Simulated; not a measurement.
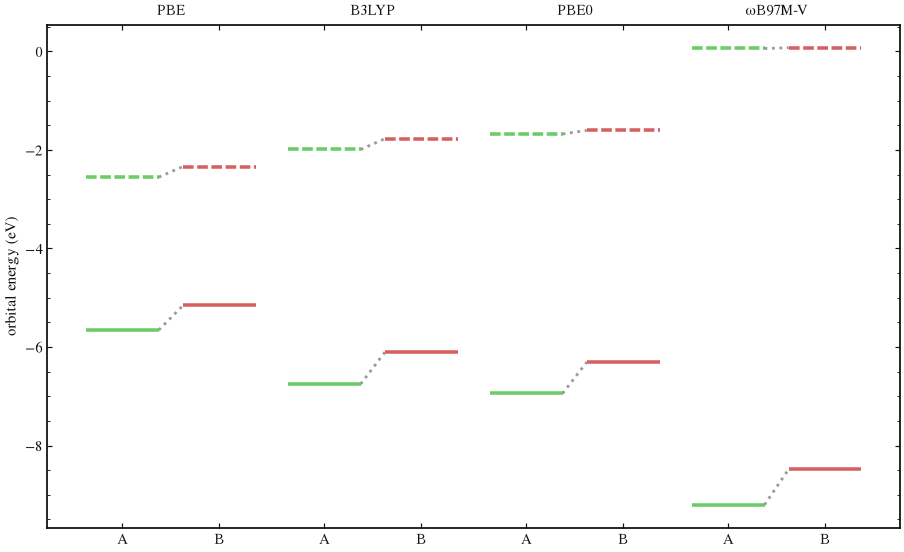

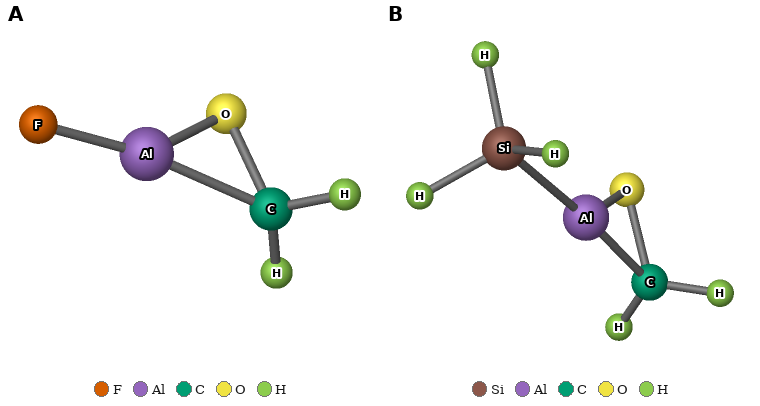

One change: A, CH₂AlFO (SMILES [F][Al]1[CH2][O]1), becomes B, CH₅AlOSi (SMILES [SiH3][Al]1[CH2][O]1). F on Al is replaced by SiH₃. HOMO (solid) and LUMO (dashed) computed in def2-TZVPP at PBE0-D4/def2-TZVP geometries, both minima by their frequencies, gas phase. Empty levels above zero depend strongly on the basis.

### What does the change do to HOMO and LUMO?

PBE: the HOMO rises by 0.50 eV, the LUMO rises by 0.22 eV, and the separation goes from 3.10 to 2.82 eV. B3LYP: the HOMO rises by 0.65 eV, the LUMO rises by 0.22 eV, and the separation goes from 4.76 to 4.33 eV. PBE0: the HOMO rises by 0.64 eV, the LUMO rises by 0.07 eV, and the separation goes from 5.27 to 4.70 eV. ωB97M-V: the HOMO rises by 0.72 eV, the LUMO rises by 0.02 eV, and the separation goes from 9.26 to 8.55 eV.

### Do the functionals agree on the effect?

They agree on the direction for both levels; the HOMO shift lies between 0.50 and 0.72 eV and the LUMO shift between 0.02 and 0.22 eV, while the separations themselves differ by up to 6.2 eV between functionals.
